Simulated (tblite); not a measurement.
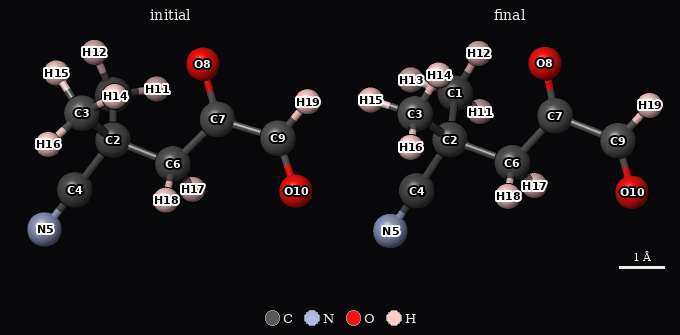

The structure of C7H9NO2 before (left) and after (right) a relaxation, at one scale.

Style: ball-and-stick. Shown at a tilt.

Method: GFN2-xTB geometry optimisation, gas phase (tblite). 

Q: What changed between the two?

A: The largest move after the best rigid fit is that of H12, 0.99 Å. By element the largest moves are H 0.99 Å, O 0.20 Å, N 0.19 Å, C 0.15 Å. Some distances before and after: C7–O8 1.277 → 1.205 Å, C7–C9 1.464 → 1.532 Å, C2–C6 1.484 → 1.541 Å, C9–O10 1.247 → 1.197 Å. Among the angles between lasting bonds that change: C6–C7–O8 119.6° → 127.2°, C6–C7–C9 120.9° → 113.4°, C2–C3–H15 105.6° → 110.1°. Groups turn about C1–C2 by about 50°, C2–C3 by about 40°. After 89 geometry steps the energy has fallen by 21.5 kcal/mol.

Run time: the GFN2-xTB geometry optimisation behind this (19 atoms in its input) took 2.1 s on one thread of Intel Xeon at 2.5 GHz, with a peak memory of 0.18 GiB. The host was shared, so the time is rough.
